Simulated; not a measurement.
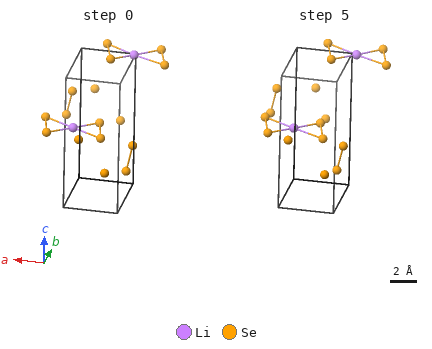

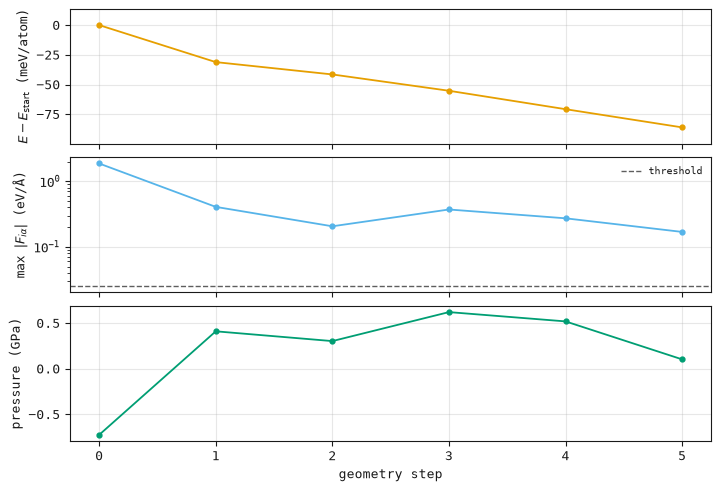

First and last geometry of a relaxation of crystalline LiSe$_{4}$ (a generated structure, set up in P1) (coarse preliminary run), with the history of the run. A ball-and-stick model of the cell of the calculation, seen from a free direction.

Method: DFT PBE, scalar-relativistic, plane waves, PAW. Settings: plane-wave cutoff 420 eV; k-point mesh 6 × 4 × 2; occupations gaussian; smearing width 0.2 eV; no spin polarisation; cell and atoms relaxed; force threshold 0.025 eV/Å; at most 60 steps.

Read the history and describe the run.

The run was cut off at its time limit before the relaxation converged, so the last structure is only a point on the way. The largest moves relative to the cell, 0.89 Å, are those of Se atoms. Largest moves by element: Se 0.89 Å, Li 0.49 Å. The volume changes by +5.0 %, with a 4.302 → 4.389 Å (+2.0 %), b 6.309 → 6.380 Å (+1.1 %), c 12.385 → 12.716 Å (+2.7 %), α 102.7° → 104.8°, β 91.0° → 91.8°, γ 90.5° → 90.0°. Some distances before and after: Se–Se 3.589 → 3.104 Å, Se–Se 3.416 → 2.949 Å, Se–Se 3.406 → 2.971 Å, Se–Se 3.533 → 3.101 Å. Among the angles between lasting bonds that change: Se–Li–Se 62.6° → 57.6°, Se–Li–Se 120.9° → 125.0°, Li–Se–Li 120.9° → 125.0°. The space group stays P1 (No. 1). Over 5 geometry steps the energy falls by 86.0 meV per atom. Largest force component: 1.9 eV/Å at the start, 0.17 eV/Å at the end. Pressure: −0.72 GPa at the start and 0.10 GPa at the end. The run took 4.1 min on 1 thread of Intel(R) Xeon(R) 6975P-C (Granite Rapids), on a shared host, peak memory 0.86 GiB.
